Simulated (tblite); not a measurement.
# Run report: C8H16N2, geometry relaxation (part 1 of 4)

- system: C8H16N2, SMILES CC(C)(C)CN1CCC=N1
- method: GFN2-xTB geometry optimisation, gas phase (tblite 0.8.0)

It belongs to a series of runs on one base structure; here: C2H5 replaced by neopentyl.

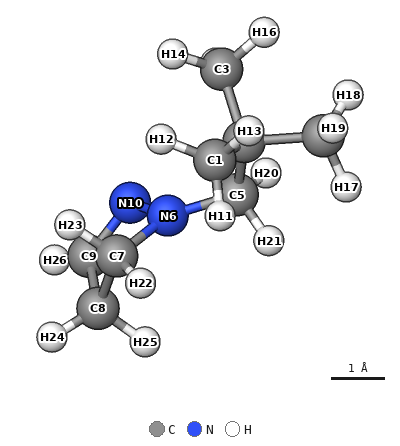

*The input geometry (ball-and-stick view, seen at a tilt; atoms are numbered from 1 in the order of the input).*

Input file
```
{"job": {"kind": "relax", "xc": "GFN2-xTB", "basis": "xTB"}, "charge": 0, "multiplicity": 1}
C     -1.401500     0.304100    -1.377800
C     -1.343900    -0.211400     0.011400
C     -1.906000     0.781200     1.019300
C     -2.324700    -1.399200     0.029600
C     -0.043000    -0.801500     0.457400
N      1.094600     0.062700     0.407100
C      1.799100     0.632900    -0.763500
C      3.220500     0.234700    -0.306400
C      3.101100     0.700900     1.111600
N      1.851300     0.591300     1.498600
H     -0.783900    -0.286900    -2.052600
H     -1.219800     1.405800    -1.429000
H     -2.493500     0.169100    -1.692100
H     -1.882900     1.817400     0.559100
H     -1.437900     0.753700     1.997100
H     -3.005200     0.511400     1.133400
H     -1.706800    -2.320600    -0.119300
H     -2.859800    -1.505200     0.981000
H     -3.025400    -1.291900    -0.831300
H     -0.222200    -1.206700     1.491800
H      0.132400    -1.709500    -0.161100
H      1.543500     0.123700    -1.698600
H      1.747600     1.728400    -0.755200
H      3.959500     0.745400    -0.895700
H      3.297100    -0.886800    -0.346100
H      3.888700     1.079400     1.744900
```

The first line tells a small driver script what to run in tblite; the rest is the geometry in Å.

Machine: 1 CPU thread, shared host.

Launch command:
```bash
OMP_NUM_THREADS=1 python <driver script> task.json out
```

Log
```
step      E/eV     max force
  0    -844.94554    2.493
  1    -845.42431    1.776
  2    -845.62768    1.042
  3    -845.79650    0.889
  4    -845.99537    0.679
  5    -846.06823    0.711
  6    -846.13478    0.638
  7    -846.19266    0.540
  8    -846.23735    0.416
  9    -846.27218    0.439
 10    -846.31077    0.498
 11    -846.35747    0.571
 12    -846.41150    0.539
 13    -846.45763    0.362
 14    -846.48911    0.316
 15    -846.51374    0.319
 16    -846.53364    0.275
 17    -846.54857    0.278
 18    -846.56175    0.232
 19    -846.57541    0.327
 20    -846.58953    0.314
 21    -846.60225    0.228
 22    -846.61259    0.209
 23    -846.62209    0.238
 24    -846.63168    0.265
 25    -846.64043    0.208
 26    -846.64852    0.213
 27    -846.65755    0.194
 28    -846.66926    0.269
 29    -846.68379    0.264
 30    -846.69733    0.297
 31    -846.71061    0.258
 32    -846.72331    0.296
 33    -846.74047    0.365
 34    -846.75356    0.292
 35    -846.76394    0.237
 36    -846.76883    0.165
 37    -846.77283    0.213
 38    -846.77656    0.144
 39    -846.78289    0.128
 40    -846.78468    0.086
 41    -846.78743    0.098
 42    -846.78913    0.105
 43    -846.79151    0.159
 44    -846.79420    0.185
 45    -846.79809    0.164
 46    -846.80304    0.158
 47    -846.80874    0.176
 48    -846.81428    0.193
 49    -846.81887    0.168
 50    -846.82143    0.221
 51    -846.82801    0.165
 52    -846.83554    0.143
 53    -846.84226    0.172
 54    -846.84897    0.168
 55    -846.85459    0.143
 56    -846.85908    0.129
 57    -846.86222    0.158
 58    -846.86460    0.108
 59    -846.86662    0.092
 60    -846.86805    0.073
 61    -846.86947    0.069
 62    -846.87112    0.079
 63    -846.87259    0.097
 64    -846.87393    0.109
 65    -846.87520    0.100
 66    -846.87641    0.080
 67    -846.87743    0.087
 68    -846.87821    0.072
 69    -846.87885    0.050
 70    -846.87939    0.042
 71    -846.87982    0.042
 72    -846.88014    0.040
 73    -846.88039    0.038
 74    -846.88064    0.030
 75    -846.88093    0.040
 76    -846.88126    0.051
 77    -846.88165    0.048
 78    -846.88210    0.051
 79    -846.88258    0.048
 80    -846.88302    0.036
 81    -846.88341    0.039
 82    -846.88373    0.037
 83    -846.88402    0.043
 84    -846.88430    0.036
 85    -846.88456    0.043
 86    -846.88481    0.037
 87    -846.88507    0.040
 88    -846.88537    0.052
 89    -846.88579    0.052
 90    -846.88635    0.058
 91    -846.88701    0.051
 92    -846.88764    0.045
 93    -846.88814    0.051
 94    -846.88855    0.042
 95    -846.88890    0.036
 96    -846.88915    0.027
 97    -846.88931    0.021
 98    -846.88941    0.019
 99    -846.88951    0.017
100    -846.88962    0.021
101    -846.88972    0.023
102    -846.88982    0.022
103    -846.88992    0.021
104    -846.89004    0.023
105    -846.89017    0.024
106    -846.89033    0.033
107    -846.89057    0.040
108    -846.89095    0.044
109    -846.89151    0.052
110    -846.89215    0.055
111    -846.89267    0.052
112    -846.89301    0.038
113    -846.89322    0.032
114    -846.89340    0.026
115    -846.89359    0.021
116    -846.89377    0.022
117    -846.89387    0.016
118    -846.89395    0.015
119    -846.89401    0.014
120    -846.89405    0.015
121    -846.89410    0.017
122    -846.89417    0.017
123    -846.89426    0.022
124    -846.89439    0.031
125    -846.89458    0.034
126    -846.89481    0.030
127    -846.89504    0.030
128    -846.89524    0.028
129    -846.89541    0.031
130    -846.89554    0.024
131    -846.89564    0.017
132    -846.89573    0.019
133    -846.89583    0.014
134    -846.89592    0.016
135    -846.89600    0.017
136    -846.89609    0.018
137    -846.89619    0.022
138    -846.89633    0.023
139    -846.89652    0.023
140    -846.89673    0.024
141    -846.89694    0.026
142    -846.89714    0.030
143    -846.89732    0.028
144    -846.89746    0.021
145    -846.89755    0.014
146    -846.89761    0.015
147    -846.89766    0.012
148    -846.89771    0.013
149    -846.89774    0.012
150    -846.89778    0.012
151    -846.89782    0.012
152    -846.89787    0.013
153    -846.89790    0.012
154    -846.89794    0.013
155    -846.89796    0.014
156    -846.89799    0.013
157    -846.89802    0.011
158    -846.89806    0.012
159    -846.89811    0.014
160    -846.89817    0.015
161    -846.89823    0.016
162    -846.89828    0.017
163    -846.89833    0.014
164    -846.89838    0.015
165    -846.89844    0.014
166    -846.89851    0.019
167    -846.89861    0.022
168    -846.89874    0.026
169    -846.89893    0.032
170    -846.89920    0.030
171    -846.89953    0.035
172    -846.89991    0.041
173    -846.90030    0.042
174    -846.90057    0.041
175    -846.90092    0.040
176    -846.90125    0.039
177    -846.90165    0.034
178    -846.90181    0.027
179    -846.90194    0.026
180    -846.90203    0.018
181    -846.90209    0.020
182    -846.90217    0.017
183    -846.90225    0.017
184    -846.90231    0.018
185    -846.90240    0.018
186    -846.90252    0.025
187    -846.90265    0.024
188    -846.90274    0.021
189    -846.90284    0.019
190    -846.90292    0.019
191    -846.90300    0.017
192    -846.90305    0.019
193    -846.90308    0.011
194    -846.90310    0.008
```

Trajectory as extended XYZ (Å, eV, eV/Å), 32 of the 195 frames kept, from step=0 to step=194
```
26
Properties=species:S:1:pos:R:3:forces:R:3 step=0 energy=-844.94554
C    -1.4015    0.3041   -1.3778   -1.3970   1.2630  -1.3240
C    -1.3439   -0.2114    0.0114   -1.6150  -0.7210   1.1150
C    -1.9060    0.7812    1.0193   -1.6350   1.2690  -0.7100
C    -2.3247   -1.3992    0.0296    0.2080  -1.3200  -0.4700
C    -0.0430   -0.8015    0.4574    1.0480  -0.3590   0.7780
N     1.0946    0.0627    0.4071    1.0950   2.0020   1.0040
C     1.7991    0.6329   -0.7635    0.5160  -2.0980   0.4410
C     3.2205    0.2347   -0.3064   -0.2460   0.0900  -0.7570
C     3.1011    0.7009    1.1116   -2.3080  -0.3580   0.6360
N     1.8513    0.5913    1.4986    0.7350  -1.3920  -0.7810
H    -0.7839   -0.2869   -2.0526   -0.0270   0.3680  -0.0280
H    -1.2198    1.4058   -1.4290    0.3600  -0.9940  -0.2380
H    -2.4935    0.1691   -1.6921    1.4860   0.5640  -0.1410
H    -1.8829    1.8174    0.5591    0.1260  -0.9920   0.9720
H    -1.4379    0.7537    1.9971    0.0980   0.1110  -0.2100
H    -3.0052    0.5114    1.1334    1.2220   0.7790   0.1360
H    -1.7068   -2.3206   -0.1193   -0.9640   0.3630  -0.0370
H    -2.8598   -1.5052    0.9810    0.1560  -0.0640  -0.4290
H    -3.0254   -1.2919   -0.8313    0.2250  -0.5120   1.0640
H    -0.2222   -1.2067    1.4918    0.6280   0.6080  -0.6250
H     0.1324   -1.7095   -0.1611    0.4480   0.3670  -0.0080
H     1.5435    0.1237   -1.6986   -0.2260   0.4800   0.1590
H     1.7476    1.7284   -0.7552   -0.4540  -0.1920  -0.3310
H     3.9595    0.7454   -0.8957    0.5790  -0.1080  -0.1370
H     3.2971   -0.8868   -0.3461    0.3000   0.9210   0.0270
H     3.8887    1.0794    1.7449   -0.3560  -0.0760  -0.1040
26
Properties=species:S:1:pos:R:3:forces:R:3 step=6 energy=-846.13478
C    -1.4310    0.3246   -1.3914   -0.0100   0.1290  -0.3860
C    -1.4007   -0.2434    0.0264   -0.4110  -0.0210  -0.0170
C    -1.9556    0.8019    1.0026   -0.1280   0.2430   0.1610
C    -2.3244   -1.4733    0.0368   -0.2260  -0.2180  -0.0360
C    -0.0158   -0.7520    0.4663    0.1930  -0.0640   0.1280
N     1.0308    0.2270    0.4582    0.1500   0.0080  -0.1210
C     1.8085    0.5602   -0.7569   -0.0950   0.0970  -0.0500
C     3.2339    0.2720   -0.3305   -0.1650  -0.1750  -0.1250
C     3.0361    0.6414    1.1255    0.1820  -0.2060   0.1160
N     1.8492    0.4067    1.5318   -0.2050   0.2700  -0.2500
H    -0.7910   -0.2345   -2.0635    0.0700  -0.2120  -0.0660
H    -1.1322    1.3676   -1.4576    0.1460  -0.0040   0.2080
H    -2.4473    0.2596   -1.7888    0.1320   0.1330   0.0590
H    -1.8568    1.8210    0.6301    0.0750  -0.1180  -0.0900
H    -1.4362    0.7743    1.9550    0.0270  -0.1380   0.0690
H    -3.0174    0.6235    1.1853    0.1340   0.1000  -0.0380
H    -1.7784   -2.4000   -0.1456   -0.0490   0.0930   0.0650
H    -2.8632   -1.5569    0.9769    0.1790  -0.1520   0.0910
H    -3.0734   -1.3851   -0.7475   -0.0610  -0.0460   0.0580
H    -0.1009   -1.1286    1.4903    0.0010   0.0950   0.0160
H     0.2475   -1.6163   -0.1633    0.1140   0.0780  -0.1040
H     1.4720    0.1161   -1.6863   -0.0970  -0.4020   0.1740
H     1.6901    1.6361   -0.8370   -0.0080   0.5440  -0.3330
H     4.0325    0.7464   -0.9019   -0.2930   0.2080   0.2280
H     3.3997   -0.8140   -0.3484    0.2420  -0.0270  -0.0810
H     3.8030    1.0482    1.7470    0.1030  -0.2140   0.3230
26
Properties=species:S:1:pos:R:3:forces:R:3 step=13 energy=-846.45763
C    -1.4056    0.3115   -1.3991   -0.0550   0.1160  -0.1740
C    -1.4542   -0.2671    0.0170    0.2100   0.0600  -0.0580
C    -1.9582    0.8016    0.9958   -0.0470   0.0770   0.0290
C    -2.3649   -1.5111    0.0562    0.2130  -0.0640   0.0580
C    -0.0087   -0.6779    0.4422   -0.2680  -0.1120   0.0640
N     0.9763    0.3837    0.4260   -0.2940   0.1010  -0.0520
C     1.7935    0.5769   -0.7907   -0.3230  -0.0940   0.1030
C     3.2128    0.2848   -0.3212   -0.0100   0.2090   0.0810
C     3.0055    0.5443    1.1625    0.0080   0.0800   0.0220
N     1.7866    0.4846    1.5180   -0.0610  -0.1060  -0.1570
H    -0.8079   -0.2958   -2.0730    0.0130  -0.1470   0.0400
H    -0.9808    1.3102   -1.3756    0.1530   0.0090  -0.0220
H    -2.3909    0.3988   -1.8477   -0.1780  -0.0350   0.1450
H    -1.7770    1.7980    0.6146    0.1440   0.1300  -0.0410
H    -1.4452    0.7131    1.9426    0.1300  -0.0200   0.1950
H    -3.0184    0.7333    1.2017   -0.2310  -0.1710  -0.1670
H    -1.8065   -2.4126   -0.1585    0.2290  -0.1590  -0.2310
H    -2.7887   -1.6674    1.0407   -0.0750   0.1710   0.1790
H    -3.1788   -1.4616   -0.6655    0.0600   0.2230   0.0890
H    -0.0519   -1.0411    1.4690   -0.0260  -0.0570   0.1050
H     0.3233   -1.5177   -0.1917   -0.0210   0.0980   0.0130
H     1.4044   -0.0653   -1.5724    0.1910  -0.0390  -0.2110
H     1.6870    1.6358   -1.0895    0.0620  -0.3060   0.0080
H     3.9363    0.9303   -0.8043    0.1580   0.0660   0.0630
H     3.5203   -0.7627   -0.4573   -0.0340   0.1710  -0.0250
H     3.7709    0.7960    1.8737    0.0510  -0.2010  -0.0550
26
Properties=species:S:1:pos:R:3:forces:R:3 step=19 energy=-846.57541
C    -1.3999    0.3104   -1.4047    0.0000  -0.0640   0.1400
C    -1.4568   -0.2603    0.0203    0.3270   0.0100  -0.0090
C    -1.9611    0.8103    0.9989    0.0470  -0.1000  -0.1220
C    -2.3341   -1.5226    0.0771    0.0570   0.2020  -0.0250
C    -0.0280   -0.6565    0.4539   -0.0020  -0.0150  -0.0720
N     0.9247    0.4396    0.4075    0.0500  -0.0430  -0.0580
C     1.7631    0.5541   -0.8097    0.0300   0.0540  -0.0020
C     3.1897    0.3352   -0.3118    0.1150   0.0080   0.0770
C     2.9634    0.5244    1.1709    0.0190  -0.0540  -0.0040
N     1.7397    0.5031    1.5046    0.0330  -0.1100  -0.0300
H    -0.8402   -0.3547   -2.0641   -0.1690   0.0290   0.0180
H    -0.8927    1.2747   -1.3746   -0.0730  -0.1170  -0.1360
H    -2.4018    0.4444   -1.8116    0.0830   0.0340   0.0490
H    -1.7198    1.7984    0.6202   -0.0530   0.0470   0.0760
H    -1.4579    0.6915    1.9551   -0.1550   0.0230   0.0450
H    -3.0337    0.7300    1.1407   -0.0550   0.0940  -0.0100
H    -1.7733   -2.4115   -0.2133   -0.0590   0.0930   0.0310
H    -2.7334   -1.6619    1.0776    0.1260  -0.1090   0.0580
H    -3.1763   -1.4189   -0.5976   -0.1100   0.0040  -0.0760
H    -0.0617   -1.0303    1.4825    0.0330   0.0530  -0.0750
H     0.3300   -1.4702   -0.1950   -0.0300  -0.0600   0.0730
H     1.4482   -0.1525   -1.5772    0.0350   0.0390   0.0430
H     1.6763    1.5763   -1.1962   -0.1920  -0.0620  -0.0110
H     3.9115    1.0261   -0.7388   -0.0370   0.1050   0.0130
H     3.5510   -0.6795   -0.4981    0.0840  -0.0760   0.0320
H     3.7521    0.6232    1.8964   -0.1030   0.0120  -0.0280
26
Properties=species:S:1:pos:R:3:forces:R:3 step=25 energy=-846.64043
C    -1.3958    0.2989   -1.4012   -0.0730  -0.0020  -0.0360
C    -1.4306   -0.2448    0.0245   -0.1650  -0.0140   0.0230
C    -1.9650    0.8210    0.9915   -0.0420   0.0280   0.0180
C    -2.3137   -1.4952    0.0886   -0.0400  -0.0830   0.0120
C    -0.0190   -0.6501    0.4445   -0.0130  -0.0010   0.0360
N     0.9193    0.4492    0.3794    0.1230  -0.1290   0.1080
C     1.7650    0.5400   -0.8251    0.1140  -0.0430  -0.0930
C     3.2013    0.3774   -0.3041   -0.0280   0.0250  -0.0480
C     2.9452    0.4757    1.1750    0.0250   0.0490   0.0540
N     1.7191    0.4617    1.4853    0.0610  -0.0010   0.1500
H    -0.9310   -0.4192   -2.0730   -0.0490  -0.0180  -0.0370
H    -0.8324    1.2254   -1.4361    0.0300   0.0150  -0.0250
H    -2.4025    0.4982   -1.7528   -0.0960   0.0330  -0.0480
H    -1.6923    1.8189    0.6585    0.0380  -0.0290   0.0200
H    -1.5458    0.6782    1.9868   -0.0730  -0.0210  -0.0760
H    -3.0504    0.7668    1.0642    0.0490   0.0390  -0.0670
H    -1.7728   -2.3727   -0.2607   -0.0090   0.0100  -0.0960
H    -2.6231   -1.6931    1.1136   -0.0260   0.0290  -0.0570
H    -3.1953   -1.3717   -0.5389   -0.0140  -0.0020   0.1480
H    -0.0411   -0.9950    1.4801   -0.0040  -0.0210   0.0420
H     0.3398   -1.4816   -0.1797   -0.0550  -0.0370  -0.0040
H     1.4969   -0.2144   -1.5616   -0.0340  -0.1440  -0.0010
H     1.5909    1.5161   -1.2832    0.1450   0.1200   0.0400
H     3.8792    1.1440   -0.6729   -0.0050  -0.0100  -0.0140
H     3.6253   -0.6121   -0.5161    0.0490   0.1340  -0.1080
H     3.7076    0.5008    1.9267    0.0900   0.0740   0.0590
26
Properties=species:S:1:pos:R:3:forces:R:3 step=31 energy=-846.71061
C    -1.4432    0.2902   -1.4182    0.0400  -0.0010  -0.0360
C    -1.4315   -0.2287    0.0214   -0.1330   0.0140  -0.0030
C    -1.9898    0.8388    0.9700   -0.0360   0.0600   0.0440
C    -2.3089   -1.4817    0.0971   -0.0970  -0.0170   0.0310
C    -0.0208   -0.6663    0.4496   -0.0740   0.0160   0.0460
N     0.9822    0.3663    0.3958   -0.1370   0.1070  -0.0090
C     1.8041    0.4993   -0.8236   -0.0160   0.0150   0.1680
C     3.2449    0.4364   -0.2954    0.0500  -0.0400  -0.0560
C     2.9933    0.4686    1.1991    0.0430  -0.1060  -0.1310
N     1.7676    0.3750    1.5050    0.0690  -0.0240  -0.1770
H    -1.0817   -0.4751   -2.1006   -0.0030  -0.0600  -0.0310
H    -0.8091    1.1651   -1.5302   -0.0290   0.0270   0.0760
H    -2.4563    0.5567   -1.7180    0.0550   0.0050   0.0600
H    -1.6476    1.8365    0.7069    0.1030  -0.0690  -0.0540
H    -1.6920    0.6495    1.9978    0.0590  -0.0790  -0.0120
H    -3.0778    0.8378    0.9407   -0.0050   0.0250  -0.1010
H    -1.7940   -2.3224   -0.3680   -0.1640  -0.0070   0.0460
H    -2.5347   -1.7251    1.1325    0.1030  -0.0980   0.0070
H    -3.2555   -1.3239   -0.4149    0.0190   0.0070  -0.0350
H    -0.0377   -0.9837    1.4941   -0.1980  -0.0620   0.0500
H     0.2838   -1.5417   -0.1492    0.0250   0.1180  -0.0420
H     1.5444   -0.2966   -1.5336    0.1750   0.1650   0.0920
H     1.5974    1.4749   -1.2822   -0.0340  -0.1320   0.0200
H     3.8646    1.2614   -0.6404   -0.0560   0.0840   0.0270
H     3.7378   -0.4927   -0.5923    0.1400  -0.0380   0.1370
H     3.7395    0.5040    1.9699    0.1000   0.0900  -0.1170
```

Timing: the GFN2-xTB geometry optimisation behind this (26 atoms in its input) needed 1.8 s of wall time on one thread of Arm Neoverse V1, with a peak memory of 0.18 GiB. The machine was shared with other jobs, which can slow a run.
